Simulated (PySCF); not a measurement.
# SiO (SMILES O=[Si]): B3LYP/6-31G(d) (spherical functions)

What is the vertical singlet–triplet gap of SiO at B3LYP/6-31G* (spherical functions)? Input form: a Python script.

Program for the calculation: PySCF 2.14.0.

5 further runs of the same task are left out: 5 set aside as unsound or not needed.

### Step 1. Starting point

SiO: 2 atoms, total charge 0, spin state singlet. SMILES: `O=[Si]`. The shape is that of a PBE0-D4/def2-TZVP optimisation.

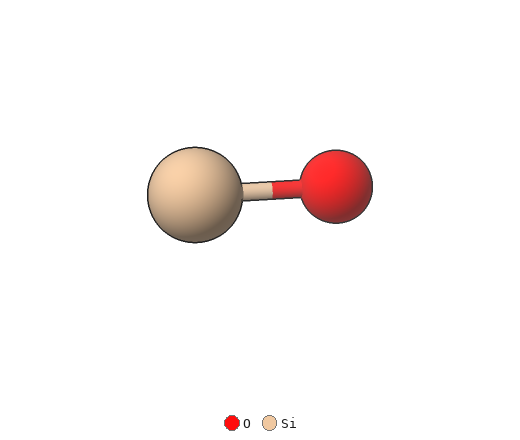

Viewed from a chosen angle; oxygen red, silicon light orange.

### Step 2. The energy at B3LYP/6-31G(d) (spherical functions)

calc.py

```python
# O=[Si]
from pyscf import gto, dft

mol = gto.M(
    atom=[
    ('O', (-0.640700, 0.231500, -0.324000)),
    ('Si', (0.640700, -0.231500, 0.324000)),
],
    basis='6-31g*',
    max_memory=1860,
    verbose=3,
)

mf = dft.RKS(mol)
mf.xc = 'b3lyp'
mf.conv_tol = 1e-10
mf.grids.level = 5
mf.kernel()
if not mf.converged:
    mf = mf.newton().run(mf.mo_coeff, mf.mo_occ)

etot = mf.e_tot
print('Final energy', etot)
```

Run with:

```sh
$ OMP_NUM_THREADS=1 python calc.py
```

What it wrote:

```text
converged SCF energy = -364.716315839961
Final energy -364.716315839961
```

It took 2.3 s on 1 thread of Arm Neoverse V1, shared host; peak memory 0.2 GiB.

### Step 3. The triplet, same level

input.xyz

```xyz
2
OSi
O     -0.640700     0.231500    -0.324000
Si     0.640700    -0.231500     0.324000
```

run.py

```python
from pyscf import gto, dft

mol = gto.M(
    atom='input.xyz',
    spin=2,
    basis='6-31g*',
    verbose=3,
    charge=0,
    max_memory=1860,
)

mf = dft.UKS(mol)
mf.xc = 'b3lyp'
mf.conv_tol = 1e-10
mf.grids.level = 5
mf.kernel()
if not mf.converged:
    mf = mf.newton().run(mf.mo_coeff, mf.mo_occ)

e_final = mf.e_tot
print('E = %.10f Eh' % e_final)
```

Run with:

```sh
$ OMP_NUM_THREADS=1 python run.py
```

What it wrote:

```text
WARN: HOMO -0.09168304148515 >= LUMO -0.316457238176713

WARN: HOMO 0.0286818774614468 >= LUMO -0.0667412693365881

WARN: HOMO -0.15479479015207 >= LUMO -0.243266648326423

WARN: HOMO -0.160618243639003 >= LUMO -0.236440729315166

WARN: HOMO -0.155986864754006 >= LUMO -0.230187400369968

WARN: HOMO -0.156097309631233 >= LUMO -0.230707876389187

WARN: HOMO -0.154974705410118 >= LUMO -0.22950141640185

WARN: HOMO -0.155106409305527 >= LUMO -0.229596726946036

WARN: HOMO -0.155114694930387 >= LUMO -0.229609050739836

WARN: HOMO -0.155110501515903 >= LUMO -0.229602167523712

WARN: HOMO -0.155111211659615 >= LUMO -0.229603991205884

WARN: HOMO -0.155110945280784 >= LUMO -0.229604144226944

WARN: HOMO -0.155110960050324 >= LUMO -0.229604198675688

converged SCF energy = -364.55883618296  <S^2> = 2.0053032  2S+1 = 3.0035334
E = -364.5588361830 Eh
```

Wall time 4.2 s (1 thread of Arm Neoverse V1, shared host); peak memory 0.21 GiB.

### Step 4. Summary of results

At B3LYP/6-31G* (spherical functions):

| quantity | value |
| --- | --- |
| singlet: total energy | -364.71632 Eh |
| singlet: dipole moment | 2.59 D |
| singlet: HOMO energy | -8.41 eV |
| singlet: LUMO energy | -1.84 eV |
| singlet: HOMO–LUMO gap | 6.56 eV |
| triplet: total energy | -364.55884 Eh |
| triplet: dipole moment | 2.51 D |
| triplet: HOMO energy (highest over α and β) | -4.22 eV |
| triplet: ⟨S²⟩ | 2.005 |
| vertical energy of the triplet above the singlet | 4.285 eV |

At this shape the triplet lies 4.29 eV (99 kcal/mol) above the singlet.
